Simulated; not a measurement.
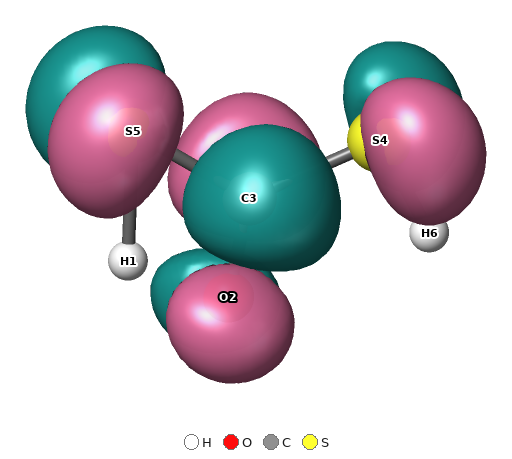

The picture shows: CH₂OS₂. The LUMO at ±0.1 Å⁻³ᐟ² (teal and pink are the two phases), seen at an oblique angle.

A transition-state structure; geometry: PBE0-D4/def2-TZVP.

Level of theory: RKS PBE0-D4/def2-TZVPP.

Input file:

```
crystal:
  periodic: [false, false, false]
  atoms:
    - {symbol: H, position_ang: [1.181247, -0.398855, -1.140620]}
    - {symbol: O, position_ang: [0.126839, -0.981188, -0.567482]}
    - {symbol: C, position_ang: [0.107821, 0.154710, -0.013463]}
    - {symbol: S, position_ang: [-1.066304, 0.632816, 1.159016]}
    - {symbol: S, position_ang: [1.377876, 1.130355, -0.573770]}
    - {symbol: H, position_ang: [-1.727380, -0.537838, 1.136318]}
basis:
  gaussian: {orbitals: def2-TZVPP}
hamiltonian: {xc: pbe0, dispersion: d4}
output: {orbitals: {seedname: orbitals}}
```

Run with:

```sh
dft run in.yaml --threads 2 --pin off --events-out ev --progress --plain --max-ram 4352MiB
```

Describe this orbital and give its energy.

It lies mainly on C3 (about 40 %), S5 (about 20 %), O2 (about 20 %) and S4 (about 20 %); it changes sign across the molecular plane (π type); π-antibonding (a node) across O2–C3, C3–S4 and C3–S5. Its energy is −1.49 eV.

Run time: the PBE0-D4/def2-TZVPP run behind this (6 atoms in its input) took 2.2 s (wall time) on 2 threads of Intel Xeon Platinum 8488C. The host was shared, and the program was a development build.
